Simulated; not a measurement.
## Simulated STM of Cu(111)-(√3×√3)R30°-C, hcp site

Wanted: filled- and empty-state images of Cu(111)-(√3×√3)R30°-C, hcp site.

Calculated with an electronic-structure code; plane-wave DFT, PBE, built-in PAW, in the first sound run; inputs show where later runs differ.

## (1) The structure

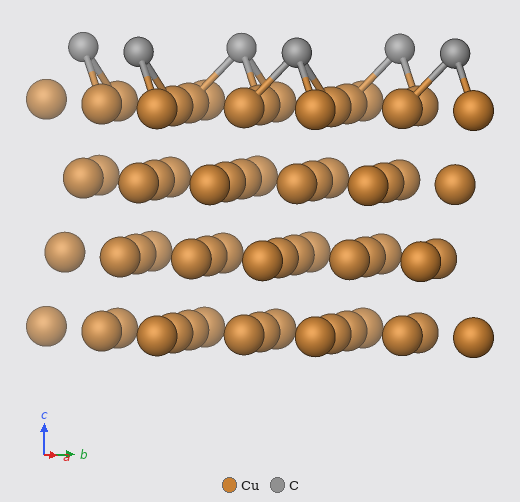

The cell as given, from the side, with the c axis up (copper orange, carbon grey). 2×2×1 cells are drawn. Bonds to atoms that aren't drawn are left out. Some periodic images of atoms are drawn too.

The cell holds 13 atoms: 12 Cu and 1 C. Cell: a = 4.421 Å, b = 4.421 Å, c = 24.778 Å, α = 90.0°, β = 90.0°, γ = 60.0°. Vacuum lies along c.

## (2) Relaxation

The structure is relaxed first, because levels and dipoles at a surface follow the positions of the outer atoms.

The input, input.yaml:

```yaml
crystal:
  lattice:
    - [4.4213289857, 0.0, 0.0]
    - [2.2106644929, 3.8289832201, 0.0]
    - [0.0, 0.0, 24.7782981627]
  atoms:
    - { symbol: Cu, position: [0.0, 0.0, 0.3430421228] }
    - { symbol: Cu, position: [0.33333333, 0.33333333, 0.3430421228] }
    - { symbol: Cu, position: [0.66666667, 0.66666667, 0.3430421228] }
    - { symbol: Cu, position: [0.0, 0.66666667, 0.4271574425] }
    - { symbol: Cu, position: [0.33333333, 0.0, 0.4271574425] }
    - { symbol: Cu, position: [0.66666667, 0.33333333, 0.4271574425] }
    - { symbol: Cu, position: [0.0, 0.33333333, 0.5112727622] }
    - { symbol: Cu, position: [0.33333333, 0.66666667, 0.5112727622] }
    - { symbol: Cu, position: [0.66666667, 0.0, 0.5112727622] }
    - { symbol: Cu, position: [0.0, 0.0, 0.5953880819] }
    - { symbol: Cu, position: [0.33333333, 0.33333333, 0.5953880819] }
    - { symbol: Cu, position: [0.66666667, 0.66666667, 0.5953880819] }
    - { symbol: C, position: [0.6666666667, 1.0, 0.6569578772] }
kpoints:
  mp_grid: { grid: [7, 7, 1] }
hamiltonian:
  xc: pbe
scf:
  occupations: { method: fermi_dirac, width: 0.1 }
  convergence: { dr2_threshold: 1.0e-08 }
efield:
  axis: 3
  dipole_correction: true
  ramp_position: 0.97
  ramp_width: 0.06
relax:
  f_tol: 0.015
  max_steps: 90
  constraints: [{ sites: [0, 1, 2, 3, 4, 5] }]
output:
  write_potential: true
  write_density: true
  volumetric_format: npy
```

The run is started by

```console
$ dft run input.yaml --threads 4 --pin off --max-ram 12288MiB --backend cpu --events-out ev --progress --plain --runs-dir out
```

Numbers of over 12 decimals in the logs are rounded to 6 here.

The log of the run:

```text
Engine: dft, aarch64-unknown-linux-gnu
Pseudopotentials: kind: paw
Pseudopotential: Cu, paw, valence charge 19, recommended cutoff 420 eV (normal), Cu.paw
Pseudopotential: C, paw, valence charge 4, recommended cutoff 420 eV (normal), C.paw
Functional definition: PBE
  parameter kappa = 0.804
  parameter beta = 0.066725
  exchange = pbe_x(kappa = kappa, mu = beta*pi^2/3)
  correlation = pbe_c(beta = beta)
Crystal: 13 atoms, lattice volume = 419.477 Å³
Basis set: ecut = 420 eV, 8261 PW (Γ), exchange–correlation on 60×60×360 points (8 copies of the dense FFT grid, shifted against one another)
Bands: 140, of which v1, the nominal top of the filled ones, is band 116 counted from 1 (115 counted from 0)
Symmetry: 6 space group operations
Space group: P31m (ITA 157), of the structure as read, at distance tolerance 7.5e-5 Å
k-points: 8 of 49 (time reversal used)
Non-local potential: Cu, projectors of the file, l = 0: 3, l = 1: 2, l = 2: 3, l = 3: 1
Non-local potential: C, projectors of the file, l = 0: 2, l = 1: 2, l = 2: 1
PAW form: soft (Blöchl's): semilocal exchange-correlation on the pseudo side does not see the compensation charge
PAW one-centre angular grid: Cu, 590 points (default); XC on 64 Gauss nodes
PAW one-centre angular grid: C, 110 points (default); XC on 64 Gauss nodes
Initial density: superposition of atomic densities (neutral atoms: chi_scale 0, normalization atom), corrected by the library's trained network
Initial wavefunctions: pseudopotential atomic-orbital guess
Functional: x = pbe(κ = 0.804, μ = 0.219515), c = pbe(β = 0.066725)
SCF iter   1: F=—  HF=-79746.258543 eV  |F-HF|=—  |Δ(HF+E_count)|=         —  Δρ=3.12e-3  dr2=3.43e-1  ethr=1.77e-3  p=-0.145 e·Å  D=-6.24e-2 V/Å  ΔV_dip=1.55 eV  dr2_dipole=1.68e-1  V_vac-E_F(+/−)=6.20/4.66 eV  ⟨swp⟩=8.0  Hψ=4785  notcnv=0  defer=82
efield: sawtooth ramp at fractional position 0.9700 (set: `efield.ramp_position`, or a place that a band, a saddle search or an elastic batch's reference lends), width 0.0600; the density the first Hamiltonian is built on has a dipole p = -0.145 e·Å; the dipole correction subtracts the counter field D = -6.24e-2 V/Å, which shifts the + side's vacuum level by +1.55 eV against the − side's; the planar-averaged density in the ramp window peaks in size at 5.8e-5 e/Å³
preconditioner: auto → LDOS  [metal: Δε(μ)=0.095 eV  Ē_g=8.385 eV  σ=0.100 eV  W_gap=0.23  n_scr=108 (ndim 8)  ℏωp=21.1 eV  f_vac=0.599  D(μ)=5.12/eV (n_scr^D=10)  β→1.0]
SCF iter   2: F=—  HF=-79746.280423 eV  |F-HF|=—  |Δ(HF+E_count)|=   2.19e-2  Δρ=3.88e-3  dr2=5.70e-2  ethr=1.48e-4  p=-0.126 e·Å  D=-5.45e-2 V/Å  ΔV_dip=1.35 eV  dr2_dipole=9.82e-3  V_vac-E_F(+/−)=6.22/4.86 eV  ⟨swp⟩=2.5  Hψ=1819  notcnv=0  defer=97
SCF iter   3: F=—  HF=-79746.275502 eV  |F-HF|=—  |Δ(HF+E_count)|=   4.92e-3  Δρ=2.49e-3  dr2=1.71e-2  ethr=2.46e-5  p=-0.132 e·Å  D=-5.71e-2 V/Å  ΔV_dip=1.41 eV  dr2_dipole=4.56e-4  V_vac-E_F(+/−)=6.23/4.82 eV  ⟨swp⟩=2.0  Hψ=1613  notcnv=0  defer=97
SCF iter   4: F=—  HF=-79746.272585 eV  |F-HF|=—  |Δ(HF+E_count)|=   2.92e-3  Δρ=6.17e-4  dr2=1.42e-3  ethr=7.39e-6  p=-0.133 e·Å  D=-5.75e-2 V/Å  ΔV_dip=1.42 eV  dr2_dipole=6.17e-5  V_vac-E_F(+/−)=6.23/4.81 eV  ⟨swp⟩=2.8  Hψ=1771  notcnv=0  defer=97
SCF iter   5: F=—  HF=-79746.272559 eV  |F-HF|=—  |Δ(HF+E_count)|=   2.60e-5  Δρ=3.18e-4  dr2=3.49e-4  ethr=6.10e-7  p=-0.133 e·Å  D=-5.75e-2 V/Å  ΔV_dip=1.42 eV  dr2_dipole=1.83e-5  V_vac-E_F(+/−)=6.24/4.82 eV  ⟨swp⟩=2.8  Hψ=1672  notcnv=0  defer=97
SCF iter   6: F=—  HF=-79746.272564 eV  |F-HF|=—  |Δ(HF+E_count)|=   4.37e-6  Δρ=1.37e-4  dr2=6.53e-5  ethr=1.50e-7  p=-0.134 e·Å  D=-5.77e-2 V/Å  ΔV_dip=1.43 eV  dr2_dipole=7.48e-9  V_vac-E_F(+/−)=6.25/4.82 eV  ⟨swp⟩=2.0  Hψ=1630  notcnv=0  defer=97
SCF iter   7: F=—  HF=-79746.272477 eV  |F-HF|=—  |Δ(HF+E_count)|=   8.69e-5  Δρ=7.11e-5  dr2=2.44e-5  ethr=2.81e-8  p=-0.134 e·Å  D=-5.78e-2 V/Å  ΔV_dip=1.43 eV  dr2_dipole=1.66e-6  V_vac-E_F(+/−)=6.26/4.82 eV  ⟨swp⟩=2.6  Hψ=1716  notcnv=0  defer=97
SCF iter   8: F=—  HF=-79746.272466 eV  |F-HF|=—  |Δ(HF+E_count)|=   1.13e-5  Δρ=4.17e-5  dr2=7.86e-6  ethr=1.05e-8  p=-0.134 e·Å  D=-5.79e-2 V/Å  ΔV_dip=1.43 eV  dr2_dipole=2.18e-8  V_vac-E_F(+/−)=6.26/4.82 eV  ⟨swp⟩=2.0  Hψ=1517  notcnv=0  defer=97
SCF iter   9: F=—  HF=-79746.272835 eV  |F-HF|=—  |Δ(HF+E_count)|=   3.69e-4  Δρ=1.17e-5  dr2=8.47e-7  ethr=3.39e-9  p=-0.134 e·Å  D=-5.80e-2 V/Å  ΔV_dip=1.44 eV  dr2_dipole=6.15e-10  V_vac-E_F(+/−)=6.26/4.82 eV  ⟨swp⟩=2.0  Hψ=1687  notcnv=0  defer=97
SCF iter  10: F=—  HF=-79746.272836 eV  |F-HF|=—  |Δ(HF+E_count)|=   4.10e-7  Δρ=5.46e-6  dr2=1.20e-7  ethr=3.65e-10  p=-0.135 e·Å  D=-5.80e-2 V/Å  ΔV_dip=1.44 eV  dr2_dipole=1.35e-9  V_vac-E_F(+/−)=6.26/4.82 eV  ⟨swp⟩=2.1  Hψ=1567  notcnv=0  defer=97
SCF iter  11: F=—  HF=-79746.272836 eV  |F-HF|=—  |Δ(HF+E_count)|=   3.68e-7  Δρ=4.53e-6  dr2=6.33e-8  ethr=5.18e-11  p=-0.135 e·Å  D=-5.80e-2 V/Å  ΔV_dip=1.44 eV  dr2_dipole=8.46e-10  V_vac-E_F(+/−)=6.26/4.82 eV  ⟨swp⟩=2.1  Hψ=1612  notcnv=0  defer=97
SCF iter  12: F=-79746.272836 eV  HF=-79746.272836 eV  |F-HF|=3.21e-8  |Δ(HF+E_count)|=   7.36e-8  Δρ=1.43e-6  dr2=8.94e-9  ethr=4.31e-12  p=-0.135 e·Å  D=-5.80e-2 V/Å  ΔV_dip=1.44 eV  dr2_dipole=6.11e-10  V_vac-E_F(+/−)=6.26/4.82 eV  ⟨swp⟩=8.4  Hψ=8138  notcnv=0
SCF 1 converged in 12 iterations: F = -79746.272836 eV  dr2 = 8.94e-9
  greatest PAW one-centre occupation: 1.000 electrons in one spin orbital (limit 2), on the Cu atom at site 2 (counted from 0), in its partial waves of l = 0
relax step   1: F+E_penalty+E_count = -79746.27283602 eV  Δ(F+E_penalty+E_count) = +0.000e0 eV  max|allowed force component| = 3.181e0 eV/Å  Δτ_max = 0.0000 Å  (12 SCF iters, accepted)
Initial density: handed on by an earlier stage of this run
Initial wavefunctions: those handed on with the density
iter 1 solved again at ethr=3.24e-4 eV; its pass at ethr=3.10e-3 eV (dr2=7.53e-1 eV) is discarded
SCF iter   1: F=—  HF=-79746.792924 eV  |F-HF|=—  |Δ(HF+E_count)|=         —  Δρ=8.38e-3  dr2=7.75e-1  ethr=3.24e-4  p=-0.135 e·Å  D=-5.80e-2 V/Å  ΔV_dip=1.44 eV  dr2_dipole=1.75e-1  V_vac-E_F(+/−)=6.32/4.88 eV  ⟨swp⟩=1.1  Hψ=3545  notcnv=0  defer=105
[...]
relax step   5: F+E_penalty+E_count = -79747.31884547 eV  Δ(F+E_penalty+E_count) = -1.042e-1 eV  max|allowed force component| = 8.742e-2 eV/Å  Δτ_max = 0.0744 Å  (12 SCF iters, accepted)
[...]
relax step   6: F+E_penalty+E_count = -79747.32944448 eV  Δ(F+E_penalty+E_count) = -1.060e-2 eV  max|allowed force component| = 5.996e-2 eV/Å  Δτ_max = 0.0716 Å  (10 SCF iters, accepted)
SCF iter   1: F=—  HF=-79747.336954 eV  |F-HF|=—  |Δ(HF+E_count)|=         —  Δρ=2.51e-3  dr2=1.99e-2  ethr=6.37e-5  p=-0.065 e·Å  D=-2.82e-2 V/Å  ΔV_dip=0.70 eV  dr2_dipole=3.64e-3  V_vac-E_F(+/−)=5.55/4.85 eV  ⟨swp⟩=3.9  Hψ=2313  notcnv=0  defer=107
efield: sawtooth ramp at fractional position 0.9700 (set: `efield.ramp_position`, or a place that a band, a saddle search or an elastic batch's reference lends), width 0.0600; the density the first Hamiltonian is built on has a dipole p = -0.065 e·Å; the dipole correction subtracts the counter field D = -2.82e-2 V/Å, which shifts the + side's vacuum level by +0.70 eV against the − side's; the planar-averaged density in the ramp window peaks in size at 3.1e-5 e/Å³
preconditioner: auto → LDOS  [insulator: Δε(μ)=0.352 eV  Ē_g=8.631 eV  σ=0.100 eV  W_gap=0.65  n_scr=108 (ndim 8)  ℏωp=21.1 eV  f_vac=0.609  D(μ)=2.71/eV (n_scr^D=8)  ε∞_Penn≈7.0  β→1.0]
SCF iter   2: F=—  HF=-79747.333757 eV  |F-HF|=—  |Δ(HF+E_count)|=   3.20e-3  Δρ=1.42e-3  dr2=1.17e-2  ethr=8.58e-6  p=-0.053 e·Å  D=-2.29e-2 V/Å  ΔV_dip=0.57 eV  dr2_dipole=8.15e-4  V_vac-E_F(+/−)=5.43/4.86 eV  ⟨swp⟩=3.0  Hψ=2346  notcnv=0  defer=107
SCF iter   3: F=—  HF=-79747.331255 eV  |F-HF|=—  |Δ(HF+E_count)|=   2.50e-3  Δρ=1.23e-3  dr2=3.97e-3  ethr=5.05e-6  p=-0.061 e·Å  D=-2.63e-2 V/Å  ΔV_dip=0.65 eV  dr2_dipole=1.50e-5  V_vac-E_F(+/−)=5.51/4.86 eV  ⟨swp⟩=2.5  Hψ=2017  notcnv=0  defer=107
SCF iter   4: F=—  HF=-79747.330387 eV  |F-HF|=—  |Δ(HF+E_count)|=   8.68e-4  Δρ=2.81e-4  dr2=2.41e-4  ethr=1.71e-6  p=-0.060 e·Å  D=-2.57e-2 V/Å  ΔV_dip=0.64 eV  dr2_dipole=8.48e-6  V_vac-E_F(+/−)=5.49/4.86 eV  ⟨swp⟩=2.6  Hψ=1915  notcnv=0  defer=107
SCF iter   5: F=—  HF=-79747.330342 eV  |F-HF|=—  |Δ(HF+E_count)|=   4.55e-5  Δρ=9.19e-5  dr2=2.65e-5  ethr=1.04e-7  p=-0.059 e·Å  D=-2.55e-2 V/Å  ΔV_dip=0.63 eV  dr2_dipole=1.11e-6  V_vac-E_F(+/−)=5.49/4.86 eV  ⟨swp⟩=2.9  Hψ=1875  notcnv=0  defer=107
SCF iter   6: F=—  HF=-79747.330377 eV  |F-HF|=—  |Δ(HF+E_count)|=   3.52e-5  Δρ=3.37e-5  dr2=2.94e-6  ethr=1.14e-8  p=-0.059 e·Å  D=-2.55e-2 V/Å  ΔV_dip=0.63 eV  dr2_dipole=2.77e-7  V_vac-E_F(+/−)=5.49/4.86 eV  ⟨swp⟩=2.2  Hψ=1877  notcnv=0  defer=107
SCF iter   7: F=—  HF=-79747.330690 eV  |F-HF|=—  |Δ(HF+E_count)|=   3.13e-4  Δρ=1.75e-5  dr2=1.01e-6  ethr=1.27e-9  p=-0.059 e·Å  D=-2.55e-2 V/Å  ΔV_dip=0.63 eV  dr2_dipole=1.61e-7  V_vac-E_F(+/−)=5.49/4.86 eV  ⟨swp⟩=2.1  Hψ=1725  notcnv=0  defer=107
SCF iter   8: F=—  HF=-79747.330690 eV  |F-HF|=—  |Δ(HF+E_count)|=   8.94e-7  Δρ=1.21e-5  dr2=4.14e-7  ethr=4.37e-10  p=-0.059 e·Å  D=-2.55e-2 V/Å  ΔV_dip=0.63 eV  dr2_dipole=1.32e-8  V_vac-E_F(+/−)=5.49/4.86 eV  ⟨swp⟩=2.0  Hψ=1516  notcnv=0  defer=107
SCF iter   9: F=—  HF=-79747.330691 eV  |F-HF|=—  |Δ(HF+E_count)|=   2.66e-7  Δρ=2.27e-6  dr2=1.60e-8  ethr=1.78e-10  p=-0.059 e·Å  D=-2.55e-2 V/Å  ΔV_dip=0.63 eV  dr2_dipole=3.19e-11  V_vac-E_F(+/−)=5.49/4.86 eV  ⟨swp⟩=2.0  Hψ=1508  notcnv=0  defer=107
SCF iter  10: F=-79747.330691 eV  HF=-79747.330691 eV  |F-HF|=2.59e-8  |Δ(HF+E_count)|=   5.43e-8  Δρ=7.86e-7  dr2=2.58e-9  ethr=4.31e-12  p=-0.059 e·Å  D=-2.55e-2 V/Å  ΔV_dip=0.63 eV  dr2_dipole=2.55e-10  V_vac-E_F(+/−)=5.49/4.86 eV  ⟨swp⟩=9.4  Hψ=7830  notcnv=0
SCF 7 converged in 10 iterations: F = -79747.330691 eV  dr2 = 2.58e-9
relax step   7: F+E_penalty+E_count = -79747.33069077 eV  Δ(F+E_penalty+E_count) = -1.246e-3 eV  max|allowed force component| = 1.075e-2 eV/Å  Δτ_max = 0.0333 Å  (10 SCF iters, accepted)
NSCF: frozen V_eff on 8 k-points
the band table was solved once a step of the walk had ended and its energy, with any forces and stress, was formed, with the checks that follow a solve (5702 applications of the Hamiltonian). They found nothing against the state; the energy, forces and stress were not computed again (output.eigenvalues in the input reference)
SCF converged after 10 iterations
Free energy (F): -79747.330691 eV
Harris-Foulkes:  -79747.330691 eV  (|F-HF|=2.59e-8)
Internal energy: -79747.231745 eV  (E = F + TS)
E sigma→0 (E₀):  -79747.281218 eV
Entropy (-TS):   -0.098946 eV (-7.611 meV/atom)
Fermi energy:    2.522846 eV
Dipole field:    D = -0.025492 V/Å  (p = -0.059096 e·Å, saw-weighted, corrected)
Work function:   Φ+ = 5.4895 eV   Φ− = 4.8578 eV
Levels:          The Fermi level and band energies are counted from a zero that moves with the ramp; work functions are not
--- Per-component energies (eV) ---
  E_band       = -7585.754547
  E_kinetic    = 3679.269777
  E_local      = -570199.920447  (includes V_loc(G=0)·N_el)
  E_nonlocal   = 4704.948292
  E_hartree    = 280549.087589
  E_xc         = -1117.892565
  E_vxc        = -1439.620202  (∫ρ·V_xc dr)
  E_paw        = -20051.284194  (= ΣΔE_a)
  E_vpaw       = -5424.668525  (= ΣTr[D̂ρ^β])
  E_aug_tail   = 0.003115  (compensation charges beyond the density's cutoff)
  E_efield     = 0.000753  (sawtooth field / dipole correction)
  E_vefield    = -3.954332  (∫n·V_field dr)
  E_ewald      = 222688.555935
  E_smearing   = -0.098946  (= −TS)
  E_closure    = -0.000000  (closes the sum)
  Σ components = -79747.330691   (vs F -79747.330691, Δ=0.00e0)
--- Forces (eV/Å), atoms counted from 1 ---
  atom   1  Cu    -0.02639923     0.00000000    -0.02109866
  atom   2  Cu     0.01319962    -0.02286241    -0.02109866
  atom   3  Cu     0.01319962     0.02286241    -0.02109866
  atom   4  Cu    -0.02992921     0.05183892     0.03425242
  atom   5  Cu     0.05985842    -0.00000000     0.03425242
  atom   6  Cu    -0.02992921    -0.05183892     0.03425242
  atom   7  Cu     0.00000000     0.00000000     0.00504070
  atom   8  Cu    -0.00000000    -0.00000000     0.00504070
  atom   9  Cu     0.00000000    -0.00000000    -0.01071285
  atom  10  Cu    -0.00934664     0.00000000    -0.01074556
  atom  11  Cu     0.00467332    -0.00809443    -0.01074556
  atom  12  Cu     0.00467332     0.00809443    -0.01074556
  atom  13  C      0.00000000     0.00000000    -0.00662652
  max |Σ_I F_I| component: 3.33e-5 eV/Å
--- Band table (eV; the first three rows and the last of 8) ---
  k-point 0: bands = [... 112 lower, 1.7987, 2.0437, 2.0437, 3.8723, 4.6400, 5.6869, 5.9695, 5.9695, ... 20 higher]
  k-point 1: bands = [... 112 lower, 1.6324, 2.0664, 2.2810, 3.8288, 4.0634, 4.5143, 4.7389, 5.0287, ... 20 higher]
  k-point 2: bands = [... 112 lower, 1.4569, 1.9587, 2.1990, 2.9300, 3.1430, 3.5658, 3.7092, 4.2211, ... 20 higher]
  k-point 7: bands = [... 112 lower, 1.0540, 1.1027, 1.1654, 1.6773, 1.9779, 2.4198, 3.3037, 3.7191, ... 20 higher]
--- Relaxed structure (7 steps of the walk, 7 accepted, 0 SCFs on fresh bases) ---
  F+E_penalty+E_count = -79747.33069077 eV   max|allowed force component| = 1.075e-2 eV/Å
  atoms:
    - { symbol: Cu, position: [-1.6666667277056908e-9, 0.0, 0.343042] }
    - { symbol: Cu, position: [0.333333, 0.333333, 0.343042] }
    - { symbol: Cu, position: [0.666667, 0.666667, 0.343042] }
    - { symbol: Cu, position: [0.0, 0.666667, 0.427157] }
    - { symbol: Cu, position: [0.333333, 0.0, 0.427157] }
    - { symbol: Cu, position: [0.666667, 0.333333, 0.427157] }
    - { symbol: Cu, position: [-2.7755575615628914e-17, 0.333333, 0.510832] }
    - { symbol: Cu, position: [0.333333, 0.666667, 0.510832] }
    - { symbol: Cu, position: [0.666667, 2.7188311494819494e-19, 0.513543] }
    - { symbol: Cu, position: [0.042486, -1.6877839621223688e-19, 0.599129] }
    - { symbol: Cu, position: [0.290847, 0.375819, 0.599129] }
    - { symbol: Cu, position: [0.666667, 0.624181, 0.599129] }
    - { symbol: C, position: [0.666667, 1.000000, 0.629174] }
```

Wall time 2.2 min (4 threads of Arm Neoverse V1, shared host); peak memory 1.5 GiB; 8.4 min of CPU time.

Step by step:

| step | energy less that of the first step (eV) | largest force component (eV/Å) |
| --- | --- | --- |
| 1 | 0.0000 | 3.1812 |
| 2 | -0.4619 | 2.6429 |
| 3 | -0.8740 | 1.6099 |
| 4 | -0.9418 | 1.0216 |
| 5 | -1.0460 | 0.0874 |
| 6 | -1.0566 | 0.0600 |
| 7 | -1.0579 | 0.0107 |

The run keeps the 6 symmetry operations that it works with, so distortions that break them were not tested.

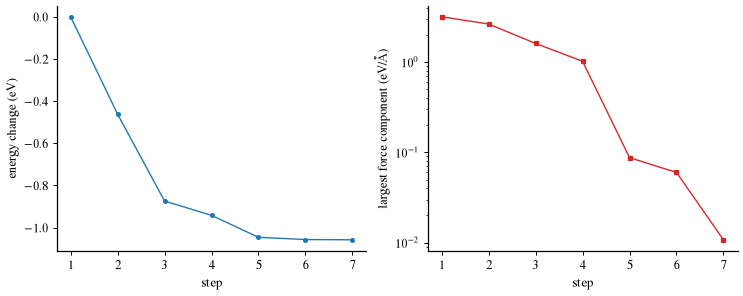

Energy and largest force along the relaxation.

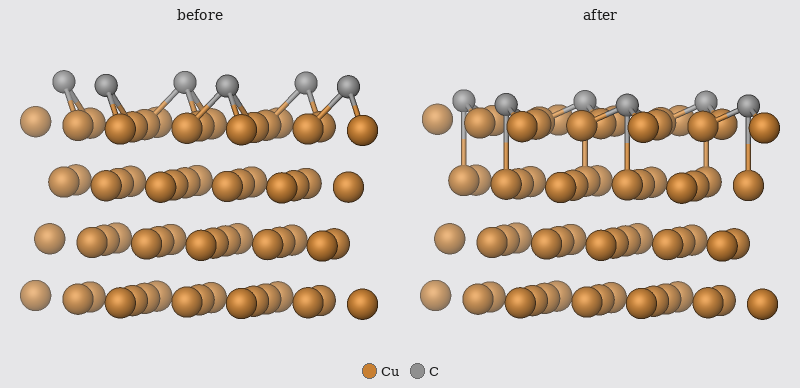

Before and after, at one scale. Bonds to atoms that aren't drawn are left out.

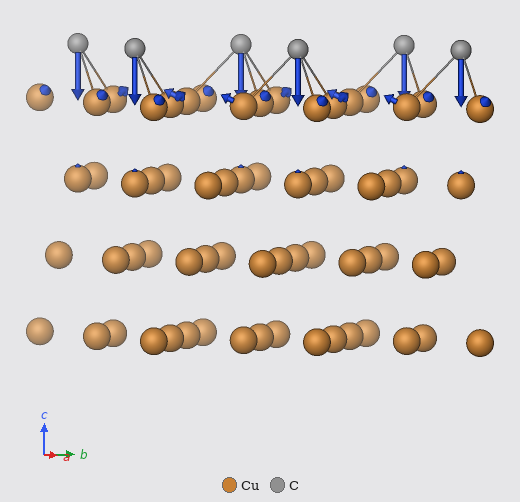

Displacements in the relaxation, exaggerated; the longest in the cell stands for 0.69 Å. Bonds to atoms that aren't drawn are left out. 2×2×1 cells are drawn. Some periodic images of atoms are drawn too.

The atoms that moved most (Å):

| atom | dx | dy | dz | length |
| --- | --- | --- | --- | --- |
| C13 | 0.000 | 0.000 | -0.688 | 0.688 |
| Cu12 | -0.094 | -0.163 | 0.093 | 0.209 |
| Cu11 | -0.094 | 0.163 | 0.093 | 0.209 |
| Cu10 | 0.188 | 0.000 | 0.093 | 0.209 |
| Cu9 | 0.000 | 0.000 | 0.056 | 0.056 |
| Cu7 | 0.000 | 0.000 | -0.011 | 0.011 |
| Cu8 | 0.000 | 0.000 | -0.011 | 0.011 |

Numbers from this step:

* energy at zero smearing: -79747.2812 eV
* work function, upper face: 5.489 eV
* work function, lower face: 4.858 eV
* dipole along the normal: -0.05910 e·Å
* step between the vacuum levels: 0.6317 eV

The relaxation took 7 steps and lowered the energy by 1.1 eV; the largest force on the free atoms ends at 0.011 eV/Å.

The work function of the upper face is 5.49 eV.

[end of part 1 of 3]

[Logs are printed without paths, hosts, clocks, repeated set-up lines and the standing remarks that a program may print on its own settings, such as how far it seeks lower states.]

[Hosts, paths, dates, database ids (printed as entryN), source tags and the programs' standing remarks are cut or masked in the printed files.]
